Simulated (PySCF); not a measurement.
CBrF3Li, charge +1, SMILES `[Li+].FC(F)(F)Br`.

Level of theory: BP86/def2-TZVP (PySCF), at a geometry from GFN2-xTB. GFN2-xTB bond lengths at metals and heavier atoms can be off by up to 0.1 Å and shapes distorted, which carries into these values.

Input

```python
import numpy as np
from pyscf import gto, scf, dft
from pyscf.scf import atom_ks, atom_hf
from scipy.linalg import block_diag
from pyscf.dispersion import dftd3

def solve(mol, dm0=None, hcore=None):
    mf = (dft.UKS if mol.spin else dft.RKS)(mol, xc='bp86')
    mf.grids.level = 3
    mf = mf.density_fit(auxbasis='def2-universal-jkfit')
    mf.conv_tol, mf.max_cycle = 1e-8, 80
    if hcore is not None:
        mf.get_hcore = lambda *args: hcore
    mf.kernel(dm0)
    if not mf.converged:
        mf = mf.newton().run(mf.mo_coeff, mf.mo_occ, max_cycle=30)
    assert mf.converged, 'SCF not converged'
    return mf

mol = gto.M(atom='''
Li     2.56696    -1.30110     0.00097
F      0.96278     1.47517    -0.00453
C      0.63008     0.22710     0.00034
F      1.26304    -0.37052     1.05032
F      1.26330    -0.37852    -1.04690
Br    -1.22524    -0.11413     0.00014
''', basis='def2-tzvp', charge=1, spin=0, verbose=4)
mol_a = gto.M(atom='''
Li     2.56696    -1.30110     0.00097
ghost-F      0.96278     1.47517    -0.00453
ghost-C      0.63008     0.22710     0.00034
ghost-F      1.26304    -0.37052     1.05032
ghost-F      1.26330    -0.37852    -1.04690
ghost-Br    -1.22524    -0.11413     0.00014
''', basis='def2-tzvp', charge=1, spin=0, verbose=4)
mol_b = gto.M(atom='''
ghost-Li     2.56696    -1.30110     0.00097
F      0.96278     1.47517    -0.00453
C      0.63008     0.22710     0.00034
F      1.26304    -0.37052     1.05032
F      1.26330    -0.37852    -1.04690
Br    -1.22524    -0.11413     0.00014
''', basis='def2-tzvp', charge=0, spin=0, verbose=4)
ab, a, b = solve(mol), solve(mol_a), solve(mol_b)
e_int = ab.e_tot - a.e_tot - b.e_tot
print('counterpoise-corrected interaction energy / kcal/mol', e_int * 627.5095)
def disp(atoms, charge):
    m = gto.M(atom=atoms, charge=charge, basis='sto-3g', spin=None, unit='Bohr', verbose=0)
    return dftd3.DFTD3Dispersion(m, xc='bp86', version='d3bj').get_dispersion()['energy']
e_disp = disp(mol._atom, mol.charge) - disp(mol._atom[:1], mol_a.charge) - disp(mol._atom[1:], mol_b.charge)
print('D3(BJ) part / kcal/mol', e_disp * 627.5095)
# spherically averaged free atoms, for the promolecule
atm = atom_ks.get_atm_nrks(mol, xc='bp86')
pro = block_diag(*[(atm[a[0]][2] * atm[a[0]][3]) @ atm[a[0]][2].T for a in mol._atom])
np.savez('result.npz', e_int=e_int, e_disp=e_disp, dm_a=a.make_rdm1(), dm_b=b.make_rdm1(), c=ab.mo_coeff, occ=ab.mo_occ, eps=ab.mo_energy, pro=pro, d=[f.dip_moment(verbose=0) for f in (ab, a, b)])
```

Command:

```sh
OMP_NUM_THREADS=1 python input.py
```

The run took 63 s on 1 thread of Intel(R) Xeon(R) Platinum 8259CL CPU @ 2.50GHz (Skylake/Cascade Lake), on a shared host, peak memory 0.63 GiB.

Partitions, critical points and surface values were worked out afterwards from this run's density.

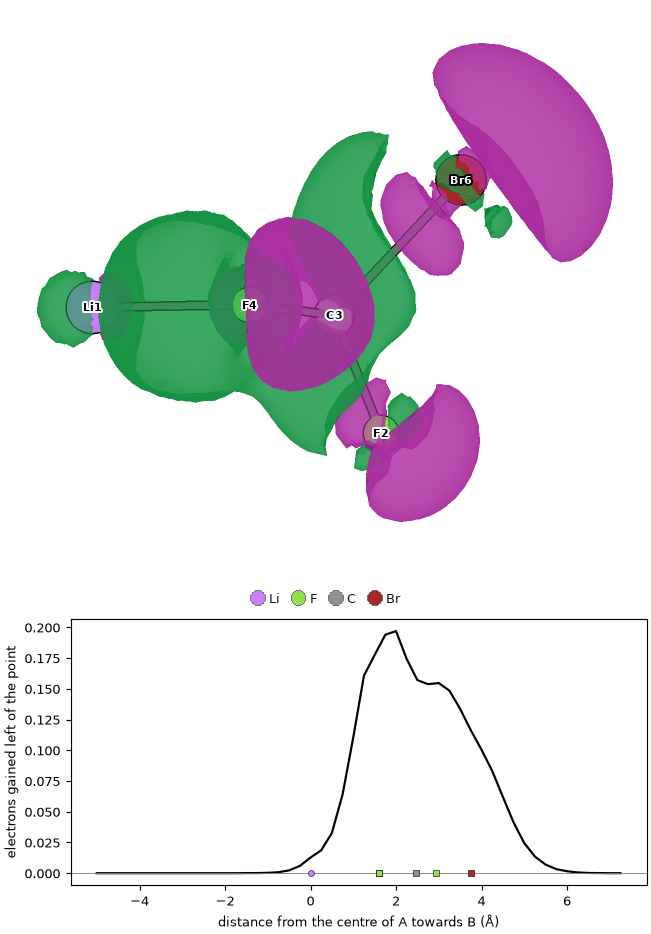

Density of the complex less the densities of the two fragments at the same geometry, ±0.008 e/Å³ (green: gain, purple: loss). Fragment A: Li(+1) (atom 1); fragment B: CBrF3. Below: the charge-displacement curve along the line of centres (A on the left).

Q: How is the density rearranged on binding?

A: Hirshfeld charges show 0.041 e passing from B to A. By Hirshfeld charges, electrons gather most on F4 and F5 alike (−0.047 e) and leave Br6 most (+0.116 e); 0.31 e is displaced in all.

Q: What is the interaction energy, and which contacts carry it?

A: The counterpoise-corrected interaction energy of the frozen fragments is −15.8 kcal/mol without dispersion correction and −17.5 kcal/mol with D3(BJ). D3 uses neutral-atom coefficients and tends to overbind metal cations. The pair geometry is semi-empirical, not a minimum at this level. Contacts: Li1···F5, 1.91 Å, ρ = 0.026 a.u.; Li1···F4, 1.92 Å, ρ = 0.026 a.u. The pose is a local one from a semi-empirical search, not shown to be the most stable.
